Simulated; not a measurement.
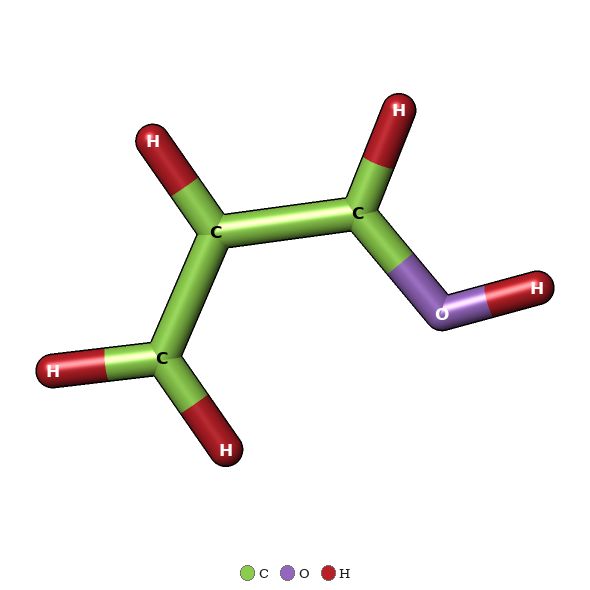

The species has charge +1 and is a spin singlet. The geometry was computed by an optimisation with PBE0-D4/def2-TZVP. No frequency run is at hand to confirm it as a minimum. Level of theory: RKS PBE0-D4/def2-TZVPP.

Give the LUMO energy (Kohn–Sham orbital) at this level.

−9.00 eV.

What is the dispersion correction?

−8.7 kJ/mol.

Give the HOMO energy (Kohn–Sham orbital) at this level.

−14.56 eV.

Run time: the PBE0-D4/def2-TZVPP run behind this (9 atoms in its input) needed 2.2 s of wall time on 2 threads of Arm Neoverse V2. The host was shared, so the time is rough. The program was a development build.
